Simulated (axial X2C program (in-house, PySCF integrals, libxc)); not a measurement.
**Relativistic diatomic calculation for PtBe**

- system: PtBe, single determinant with Ω = 2 (not the lowest found). The distance is the PBE0 minimum at charge 0.
- method: expectation values, HF and Kohn-Sham, two-component X2C with atomic mean-field Coulomb and Gaunt terms, Pt dyall-cv3z, Be dyall-cv3z (cores contracted) (axial X2C program (in-house, PySCF integrals, libxc))

## Input file
```
{"zs": [78, 4], "q": 0, "bas": ["dyall-cv3z", "dyall-cv3z"], "r0": 2.25, "levels": ["PBE0", "HF", "TPSSh", "BP86", "PBE"], "nst": 3}
```

The line is the task of a batch: nuclear charges, charge, bases, the levels to run, a first guess of the distance and further settings. This report covers the levels named above. The log is that of the reference distance, started from orbitals converged before.

Launched within a batch (the task file carries these settings):
```bash
python <driver script> task.json out
```

## The program's output
```
two-component X2C + atomic mean field  PBE0
basis functions 232  fitting functions 1108  grid points 5076
iter        total energy     max residual
   1     -18432.066093126     4.42e-05
   2     -18432.066093126     3.99e-06
converged
one-electron -25411.35935415  Coulomb 7279.18472961  exact exchange -89.57192243  xc functional -274.36127896  nuclear repulsion 80.93298520  atomic mean-field constant -16.89125240
```

## Expectation values by level of theory

| quantity | PBE0 | HF | TPSSh | BP86 | PBE |
| --- | --- | --- | --- | --- | --- |
| effective field for an electron dipole moment (GV/cm) | 30.7 | 51.0 | 28.8 | 27.5 | 26.9 |
| field gradient at the first nucleus (a.u.) | −5.17 | −6.16 | −5.11 | −4.88 | −4.86 |
| field gradient at the second nucleus (a.u.) | −0.117 | −0.132 | −0.109 | −0.110 | −0.112 |
| A∥/gI, first nucleus (MHz) | −341 | −594 | −422 | −160 | −163 |
| A∥/gI, second nucleus (MHz) | −69.5 | −57.8 | −69.4 | −74.6 | −73.4 |

Each column comes from one determinant with 2 or more unpaired spinors, which can mix states, in a basis with contracted cores. The levels disagree widely: A∥/gI at the first nucleus runs from −594 to −160 MHz. They may not all have settled in the same state, and these values aren't reliable properties of the molecule.

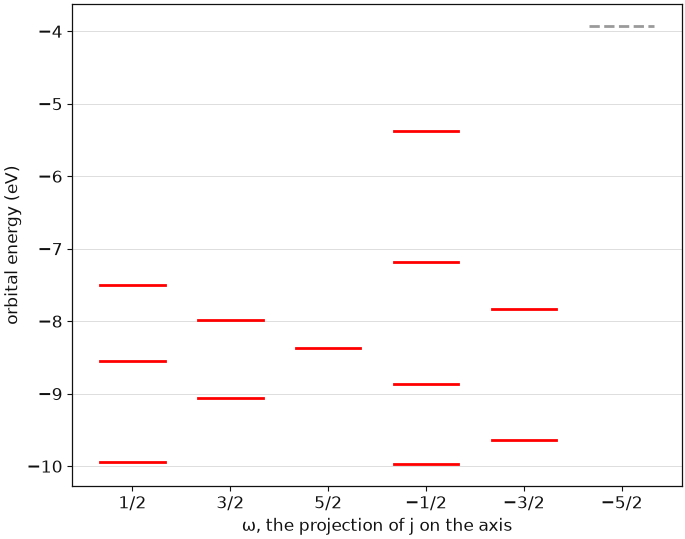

Fig. 1: Orbital energies (PBE0) near the frontier at 2.04 Å, filled (solid) and empty (dashed). The highest filled spinor (−1/2; 48 % Be p, 18 % Be s) lies at −5.38 eV, the lowest empty one (−5/2; 99 % Pt d) at −3.93 eV.

## Summary

```tsv
quantity	value
outcome	converged; the levels of theory disagree widely
hardware	1 thread of Arm Neoverse V2, 24 GiB of memory available, shared host
wall time	5 s
peak memory	0.47 GiB
```
